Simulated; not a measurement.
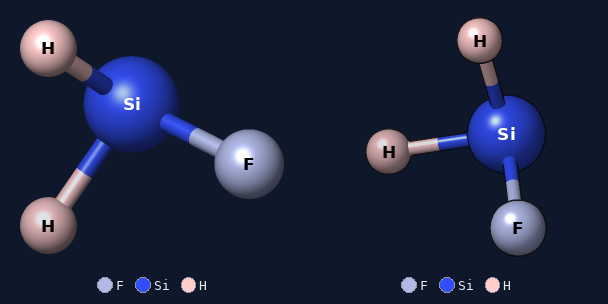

The same structure drawn twice, from different directions.

Charge −1, singlet. Computed geometry: PBE0-D4/def2-TZVPD optimisation. No frequency run is at hand to confirm it as a minimum.

What does the picture show?

It has 4 atoms: 1 fluorine, 2 hydrogen and 1 silicon (FH₂Si⁻). As SMILES it reads `F[SiH2-]`. Among its groups: Si–H bond. This geometry has Cs symmetry. Coordination: 1 Si trigonal pyramidal.

The PBE0-D4/def2-TZVPD relaxation behind this (4 atoms in its input) needed 4.3 s (wall time) on 2 threads of Intel Xeon Platinum 8488C. The host was shared, so the time is rough. The program was a development build.
